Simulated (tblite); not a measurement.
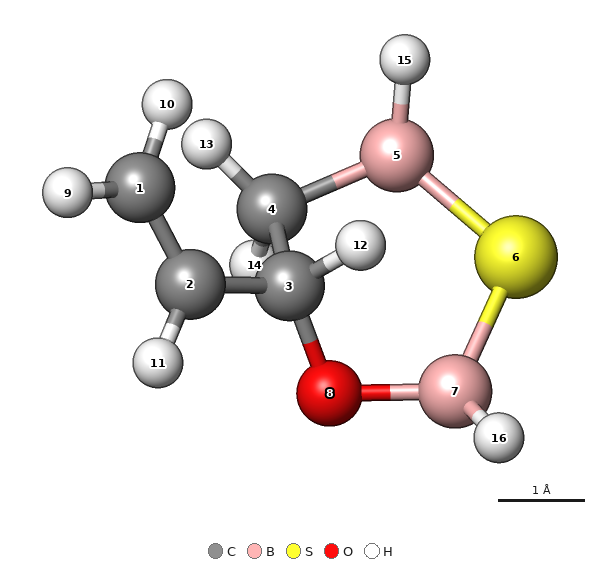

The starting structure (ball-and-stick view, seen at a tilt; atoms are numbered from 1 in the order of the input). Bond lengths as drawn: B–C 1.62 Å, B–H 1.18 Å, B–O 1.48 Å, B–S 1.88 to 1.90 Å, C–C 1.32 to 1.55 Å, C–H 1.09 to 1.12 Å and C–O 1.39 Å.

**Run report: C4H8B2OS, geometry relaxation (part 1 of 4)**

C4H8B2OS, computed with GFN2-xTB geometry optimisation, gas phase (tblite 0.8.0).

It belongs to a series of runs on one base structure; here: BH inserted into a C-S bond.

**The program's output**
```
step      E/eV     max force
  0    -609.59291    3.106
  1    -609.95934    1.621
  2    -610.16398    2.216
  3    -610.28767    1.290
  4    -610.48868    0.823
  5    -610.54770    1.012
  6    -610.64659    1.152
  7    -610.79079    0.994
  8    -610.92246    1.252
  9    -611.03376    1.149
 10    -611.13455    0.817
 11    -611.19547    0.667
 12    -611.24661    0.737
 13    -611.29997    0.727
 14    -611.33882    0.494
 15    -611.38674    0.514
 16    -611.42856    0.583
 17    -611.46016    0.375
 18    -611.48456    0.604
 19    -611.50685    0.364
 20    -611.53212    0.496
 21    -611.55356    0.343
 22    -611.57131    0.343
 23    -611.59039    0.339
 24    -611.60584    0.290
 25    -611.61563    0.204
 26    -611.62188    0.167
 27    -611.62736    0.183
 28    -611.63290    0.180
 29    -611.63817    0.158
 30    -611.64287    0.137
 31    -611.64720    0.153
 32    -611.65180    0.167
 33    -611.65717    0.208
 34    -611.66356    0.196
 35    -611.67056    0.211
 36    -611.67872    0.220
 37    -611.68770    0.250
 38    -611.69825    0.344
 39    -611.70904    0.279
 40    -611.71956    0.235
 41    -611.72654    0.182
 42    -611.73233    0.200
 43    -611.73747    0.234
 44    -611.74216    0.178
 45    -611.74505    0.144
 46    -611.74731    0.142
 47    -611.74954    0.120
 48    -611.75173    0.125
 49    -611.75288    0.060
 50    -611.75338    0.050
 51    -611.75363    0.039
 52    -611.75382    0.027
 53    -611.75390    0.022
 54    -611.75396    0.025
 55    -611.75405    0.023
 56    -611.75417    0.036
 57    -611.75431    0.042
 58    -611.75449    0.041
 59    -611.75468    0.041
 60    -611.75488    0.032
 61    -611.75508    0.043
 62    -611.75529    0.053
 63    -611.75550    0.041
 64    -611.75571    0.036
 65    -611.75591    0.034
 66    -611.75612    0.050
 67    -611.75638    0.064
 68    -611.75670    0.055
 69    -611.75704    0.039
 70    -611.75733    0.043
 71    -611.75759    0.055
 72    -611.75787    0.062
 73    -611.75816    0.048
 74    -611.75842    0.033
 75    -611.75863    0.037
 76    -611.75882    0.039
 77    -611.75910    0.047
 78    -611.75952    0.044
 79    -611.76006    0.052
 80    -611.76060    0.058
 81    -611.76106    0.071
 82    -611.76127    0.131
 83    -611.76206    0.067
 84    -611.76291    0.058
 85    -611.76411    0.066
 86    -611.76470    0.080
 87    -611.76521    0.078
 88    -611.76623    0.061
 89    -611.76662    0.049
 90    -611.76694    0.031
 91    -611.76711    0.035
 92    -611.76726    0.049
 93    -611.76739    0.025
 94    -611.76748    0.016
 95    -611.76754    0.015
 96    -611.76758    0.017
 97    -611.76762    0.014
 98    -611.76766    0.009
```

**Trajectory as extended XYZ (Å, eV, eV/Å), 50 of the 99 frames kept, from step=0 to step=98**
```
16
Properties=species:S:1:pos:R:3:forces:R:3 step=0 energy=-609.59291
C    -1.8445   -1.4536    0.1849   -0.4870  -0.2430   0.0700
C    -0.6395   -1.4543   -0.3635   -0.6240  -0.9000  -0.3400
C     0.2497   -0.2811   -0.2488   -0.4500   0.4110   0.9750
C    -0.4915    1.0509   -0.5229    1.0320   1.4420  -0.0060
B     0.1826    2.0709    0.5345    0.2910  -1.9920   0.3280
S     2.0217    1.7691    0.7966    0.0160  -0.0900  -0.3090
B     2.5321    0.1761   -0.1114   -3.0290  -0.3900  -0.5640
O     1.4484   -0.3779   -0.9464    2.5630   0.6470   1.0840
H    -2.4467   -2.3641    0.0753    0.0790   0.7320   0.3030
H    -2.2538   -0.5774    0.7248    0.2390  -0.9880  -0.4000
H    -0.3141   -2.3720   -0.8731    0.1790   0.7000   0.1620
H     0.5493   -0.2336    0.8302   -0.5590  -0.3740  -0.1230
H    -1.5748    0.9786   -0.4041    0.3690  -0.0310  -0.3720
H    -0.1947    1.3969   -1.5254   -0.5360  -0.4420  -0.0470
H    -0.5007    2.2962    1.4741    0.5990   0.7430  -0.2520
H     3.2689   -0.6157    0.3635    0.3180   0.7750  -0.5080
16
Properties=species:S:1:pos:R:3:forces:R:3 step=2 energy=-610.16398
C    -1.8547   -1.4650    0.1824   -0.1130  -0.1100  -0.0420
C    -0.6623   -1.4685   -0.3709    0.4500   0.3330  -0.3130
C     0.2347   -0.2708   -0.2277   -0.2100  -0.0120  -0.2980
C    -0.4611    1.0926   -0.5210    0.0460  -0.4780  -0.2190
B     0.2035    1.9941    0.5584    0.6230  -0.4150   0.7600
S     2.0185    1.7681    0.7848   -0.1180   0.1350   0.0230
B     2.4281    0.1570   -0.1214    1.2240   0.4960   1.5110
O     1.5215   -0.3581   -0.8972   -1.9330  -0.9840  -0.4540
H    -2.4514   -2.3413    0.0884   -0.4660  -0.2210   0.1440
H    -2.2465   -0.6144    0.7113   -0.0920  -0.1290   0.0620
H    -0.3027   -2.3517   -0.8722    0.2360   0.1240  -0.1330
H     0.5241   -0.2505    0.8319   -0.4940  -0.2760   0.2530
H    -1.5505    0.9799   -0.4213    0.4350   0.1420  -0.2160
H    -0.2147    1.3804   -1.5356   -0.1300  -0.1080  -0.3500
H    -0.4729    2.3294    1.4625    0.4720   0.5130  -0.1280
H     3.2786   -0.5723    0.3360    0.0700   0.9900  -0.5990
16
Properties=species:S:1:pos:R:3:forces:R:3 step=4 energy=-610.48868
C    -1.8533   -1.4838    0.1685   -0.7700  -0.1870   0.2240
C    -0.6719   -1.4589   -0.3890    0.4730  -0.1110  -0.4610
C     0.2109   -0.2674   -0.2278   -0.0920  -0.3780   0.0190
C    -0.4333    1.0952   -0.5321    0.0070  -0.3080  -0.0370
B     0.2539    1.9096    0.6187   -0.4610   0.3760  -0.2110
S     2.0170    1.7740    0.7806    0.7020  -0.0280   0.3790
B     2.3992    0.1703   -0.0548   -0.2820   0.1720  -0.5160
O     1.4786   -0.3952   -0.8693    0.0450  -0.1060   0.7100
H    -2.4871   -2.3414    0.1073   -0.1730  -0.2480  -0.0160
H    -2.2492   -0.6465    0.7081   -0.1000   0.1370   0.1190
H    -0.2760   -2.3298   -0.8831    0.1610   0.0660  -0.1990
H     0.4690   -0.2820    0.8493   -0.5150  -0.1230   0.1200
H    -1.5076    0.9911   -0.4474   -0.2180   0.1720   0.0650
H    -0.2365    1.3613   -1.5663    0.2350   0.0340  -0.0940
H    -0.4198    2.3898    1.4477    0.3350   0.2360   0.0650
H     3.2986   -0.4773    0.2783    0.6520   0.2970  -0.1670
16
Properties=species:S:1:pos:R:3:forces:R:3 step=6 energy=-610.64659
C    -1.8738   -1.5045    0.1619    0.2210  -0.0650  -0.2170
C    -0.6789   -1.4623   -0.4158   -1.0490  -0.4220   0.2230
C     0.1894   -0.2843   -0.2237   -0.2190  -0.1300   0.3220
C    -0.4157    1.0823   -0.5421   -0.2160   0.1130   0.0400
B     0.2635    1.8771    0.6439    0.0650   0.5410  -0.5960
S     2.0519    1.7763    0.7995   -0.0400  -0.0840   0.2770
B     2.3738    0.1879   -0.0377    0.3640  -0.1170  -0.5840
O     1.4543   -0.4278   -0.8132    0.7240  -0.0360   0.6190
H    -2.5213   -2.3574    0.1182    0.0040  -0.1510  -0.1000
H    -2.2569   -0.6601    0.7127   -0.0110  -0.0260  -0.0200
H    -0.2485   -2.3142   -0.9036    0.0520  -0.1210  -0.2840
H     0.4024   -0.3092    0.8676   -0.4540   0.0110   0.1040
H    -1.4928    1.0083   -0.4605   -0.2790   0.1290   0.1180
H    -0.2362    1.3499   -1.5890    0.3550  -0.0220   0.2440
H    -0.3664    2.4427    1.4420    0.0940   0.1100   0.1390
H     3.3475   -0.3957    0.2285    0.3900   0.2710  -0.2870
16
Properties=species:S:1:pos:R:3:forces:R:3 step=8 energy=-610.92246
C    -1.9215   -1.5491    0.1445   -0.0450  -0.0990  -0.0850
C    -0.7425   -1.5026   -0.4599   -0.1320  -0.2250   0.2330
C     0.1327   -0.3294   -0.1941   -0.0780   0.2330   0.3030
C    -0.4056    1.0595   -0.5556   -0.1510   0.4440   0.3530
B     0.2831    1.8825    0.6384    0.8050   0.5430  -0.3400
S     2.1102    1.7724    0.8596   -1.2190  -0.1980  -0.2030
B     2.3869    0.2180   -0.0483    0.8630  -0.1850  -0.0080
O     1.4473   -0.5002   -0.6640    0.4970  -0.0490   0.4280
H    -2.5827   -2.4023    0.1269    0.1230   0.1090  -0.1690
H    -2.2724   -0.6850    0.7194    0.1100  -0.4680  -0.3070
H    -0.2009   -2.2955   -0.9644   -0.5970  -0.0730  -0.0940
H     0.2422   -0.3554    0.9112   -0.2110   0.1570   0.0870
H    -1.4935    1.0519   -0.4715    0.0080   0.0380   0.0370
H    -0.2005    1.3288   -1.6070    0.2700  -0.1840   0.5190
H    -0.2613    2.5430    1.4409   -0.0980  -0.1500  -0.2040
H     3.4708   -0.2275    0.1125   -0.1450   0.1070  -0.5480
16
Properties=species:S:1:pos:R:3:forces:R:3 step=10 energy=-611.13455
C    -1.9537   -1.5817    0.1296    0.0430  -0.1440  -0.0960
C    -0.7784   -1.5366   -0.4717    0.7000   0.4010   0.1290
C     0.1020   -0.3480   -0.1589    0.2460   0.1990   0.1380
C    -0.4089    1.0641   -0.5393    0.2530   0.0500   0.3290
B     0.3236    1.9388    0.6027    0.0990   0.1280   0.0240
S     2.0859    1.7568    0.8880   -0.3850  -0.0580  -0.2770
B     2.4402    0.2283   -0.0706   -0.1440   0.0320   0.3820
O     1.4729   -0.5420   -0.5440   -0.2720  -0.0420   0.1120
H    -2.6118   -2.4298    0.1169   -0.0500  -0.0160  -0.2160
H    -2.2781   -0.7195    0.7084   -0.0350  -0.3300  -0.1520
H    -0.2147   -2.2937   -1.0081   -0.6910  -0.1170  -0.0270
H     0.1360   -0.3694    0.9427    0.0030   0.1450   0.2090
H    -1.5028    1.0810   -0.4701    0.2630   0.0250   0.0260
H    -0.1558    1.3085   -1.5817    0.0820  -0.1580   0.3120
H    -0.2093    2.5872    1.4289   -0.1400  -0.0290  -0.3750
H     3.5452   -0.1352    0.0156    0.0290  -0.0870  -0.5180
16
Properties=species:S:1:pos:R:3:forces:R:3 step=12 energy=-611.24661
C    -1.9550   -1.6036    0.1129    0.1750  -0.0130  -0.0780
C    -0.7669   -1.5310   -0.4630    0.1640   0.1910   0.0210
C     0.1031   -0.3421   -0.1296    0.1980  -0.0620   0.2360
C    -0.3958    1.0738   -0.5118    0.1570  -0.2420   0.0030
B     0.3447    1.9708    0.5852   -0.5740  -0.0500   0.0370
S     2.0529    1.7466    0.8838    0.7170   0.1530   0.0770
B     2.4541    0.2295   -0.0601   -0.3410  -0.0870   0.1940
O     1.4789   -0.5593   -0.4839   -0.2280   0.0210  -0.0170
H    -2.6244   -2.4411    0.0970    0.0390  -0.1010  -0.3220
H    -2.2826   -0.7564    0.6937   -0.1610  -0.0480   0.0890
H    -0.2647   -2.3010   -1.0292   -0.2950  -0.0640  -0.0730
H     0.0923   -0.3646    0.9699    0.1260   0.1360   0.2920
H    -1.4899    1.0946   -0.4668    0.2320   0.0200   0.1080
H    -0.1302    1.2893   -1.5492    0.1100  -0.0440   0.0080
H    -0.1985    2.6048    1.4001   -0.2220   0.2430  -0.2000
H     3.5745   -0.1013   -0.0603   -0.0980  -0.0520  -0.3760
16
Properties=species:S:1:pos:R:3:forces:R:3 step=14 energy=-611.33882
C    -1.9477   -1.6233    0.0946   -0.0500   0.1300   0.0840
C    -0.7496   -1.5174   -0.4560   -0.4250  -0.2510  -0.0090
C     0.1129   -0.3412   -0.0860   -0.1140  -0.2630   0.2110
C    -0.3730    1.0677   -0.4895   -0.0030  -0.2150  -0.1580
B     0.3390    1.9867    0.5787    0.1500  -0.1050   0.1620
S     2.0646    1.7506    0.8840    0.3490   0.2980   0.1660
B     2.4475    0.2232   -0.0334    0.0880  -0.1110  -0.1320
O     1.4700   -0.5747   -0.4327    0.1510   0.0520  -0.0060
H    -2.6315   -2.4550    0.0572    0.2480  -0.0220  -0.4070
H    -2.2973   -0.7957    0.6865   -0.1670   0.0510   0.2110
H    -0.3253   -2.3080   -1.0526    0.1420   0.0980  -0.1020
H     0.0611   -0.3529    1.0147    0.1980   0.0730   0.2300
H    -1.4604    1.1072   -0.4586   -0.0230  -0.0660   0.1170
H    -0.1016    1.2675   -1.5232    0.1790  -0.0310  -0.1800
H    -0.2034    2.6428    1.3611   -0.2770   0.3840  -0.0290
H     3.5871   -0.0685   -0.1560   -0.4470  -0.0200  -0.1590
16
Properties=species:S:1:pos:R:3:forces:R:3 step=16 energy=-611.42856
C    -1.9519   -1.6340    0.0856   -0.3560   0.0850   0.1460
C    -0.7535   -1.5186   -0.4516   -0.2200  -0.1960   0.1370
C     0.1142   -0.3611   -0.0300   -0.1800  -0.1060  -0.0890
C    -0.3469    1.0440   -0.4774    0.0050   0.1010   0.1070
B     0.3447    1.9925    0.5909    0.5540   0.0230   0.1790
S     2.1035    1.7772    0.8954   -0.3450   0.0620  -0.0030
B     2.4440    0.2135   -0.0142    0.1100   0.2890  -0.2060
O     1.4658   -0.5879   -0.3825    0.1530  -0.0750   0.0960
H    -2.6213   -2.4710   -0.0147    0.1340   0.0150  -0.3390
H    -2.3256   -0.8311    0.6975   -0.1040  -0.0080   0.2260
H    -0.3729   -2.3054   -1.0835    0.3300   0.2140  -0.0580
H     0.0458   -0.3380    1.0759    0.1560  -0.1120  -0.0340
H    -1.4312    1.1140   -0.4425   -0.0940  -0.1380   0.0220
H    -0.0607    1.2418   -1.5127    0.1260  -0.1610   0.0000
H    -0.2262    2.7102    1.3156   -0.0100   0.1080  -0.1880
H     3.5647   -0.0371   -0.2632   -0.2580  -0.1010   0.0050
16
Properties=species:S:1:pos:R:3:forces:R:3 step=18 energy=-611.48456
C    -1.9742   -1.6357    0.0870   -0.1270  -0.0650  -0.0450
C    -0.7699   -1.5299   -0.4377    0.1770   0.1400   0.1700
C     0.1076   -0.3826    0.0065    0.0890   0.1590  -0.1350
C    -0.3281    1.0306   -0.4615    0.0650   0.1220   0.2170
B     0.3720    2.0029    0.6084    0.0330   0.0380  -0.1080
S     2.1189    1.8006    0.9057   -0.2250  -0.1200  -0.0530
B     2.4468    0.2224   -0.0189   -0.4270   0.4260  -0.0310
O     1.4729   -0.5981   -0.3413   -0.1660  -0.1220   0.0810
H    -2.6058   -2.4833   -0.0910   -0.1790   0.0150  -0.1650
H    -2.3546   -0.8546    0.7227   -0.0990  -0.1180   0.1680
H    -0.3860   -2.2893   -1.1083    0.1980   0.2790   0.1100
H     0.0480   -0.3342    1.1152    0.0480  -0.2470  -0.1710
H    -1.4160    1.1094   -0.4278    0.0570  -0.0940  -0.0370
H    -0.0223    1.2132   -1.5029   -0.0080  -0.1980   0.2620
H    -0.2436    2.7625    1.2689    0.2470  -0.0810  -0.2300
H     3.5269   -0.0250   -0.3364    0.3170  -0.1350  -0.0320
16
Properties=species:S:1:pos:R:3:forces:R:3 step=20 energy=-611.53212
C    -1.9948   -1.6439    0.0819    0.1930  -0.0390  -0.1090
C    -0.7774   -1.5315   -0.4207    0.0670   0.2410   0.0220
C     0.1034   -0.3873    0.0261    0.1050   0.0510   0.1140
C    -0.3132    1.0310   -0.4383   -0.0240  -0.1320   0.0490
B     0.3938    2.0133    0.6111   -0.4110   0.0140  -0.2780
S     2.1124    1.8056    0.9116    0.2660  -0.0500   0.0370
B     2.4358    0.2472   -0.0278   -0.1150  -0.0600  -0.1590
O     1.4735   -0.6127   -0.2993   -0.0750   0.1010  -0.0850
H    -2.6131   -2.4912   -0.1445   -0.2000   0.0820  -0.0710
H    -2.3777   -0.8826    0.7455   -0.0850  -0.2260   0.0450
H    -0.3799   -2.2602   -1.1198    0.0920   0.2380   0.1790
H     0.0377   -0.3511    1.1295    0.0060  -0.1820   0.0150
H    -1.4021    1.1045   -0.4231    0.0620  -0.0210   0.0080
H     0.0026    1.1814   -1.4798   -0.0050  -0.0790   0.1760
H    -0.2280    2.7943    1.2253    0.1840   0.0490  -0.0710
H     3.5194   -0.0080   -0.3889   -0.0590   0.0130   0.1270
16
Properties=species:S:1:pos:R:3:forces:R:3 step=22 energy=-611.57131
C    -2.0051   -1.6505    0.0741    0.1180  -0.0450  -0.0460
C    -0.7775   -1.5162   -0.4007   -0.1330   0.1030  -0.1190
C     0.1079   -0.3888    0.0527   -0.0270  -0.0750   0.2340
C    -0.3011    1.0216   -0.4125   -0.1390  -0.1680  -0.0730
B     0.3950    2.0221    0.6001   -0.0120   0.0470  -0.1270
S     2.1190    1.8113    0.9154    0.0760   0.0000  -0.0490
B     2.4179    0.2674   -0.0445    0.1930  -0.2670  -0.0940
O     1.4681   -0.6170   -0.2773    0.0510   0.1190  -0.2130
H    -2.6247   -2.4882   -0.2086   -0.0290   0.2250   0.0250
H    -2.4070   -0.9247    0.7729   -0.0100  -0.2810  -0.1010
H    -0.3685   -2.2155   -1.1166    0.0820   0.0850   0.0620
H     0.0433   -0.3760    1.1475   -0.0040  -0.0630   0.3140
H    -1.3852    1.0937   -0.4158   -0.1200   0.0110   0.0280
H     0.0266    1.1451   -1.4473    0.0230   0.0060  -0.0580
H    -0.2123    2.8283    1.1761    0.0530   0.2010   0.0650
H     3.4959   -0.0037   -0.4267   -0.1210   0.1030   0.1540
```

Timing: the GFN2-xTB geometry optimisation behind this (16 atoms in its input) took 1.1 s on one thread of Arm Neoverse N1, with a peak memory of 0.18 GiB. The host was shared with other jobs.
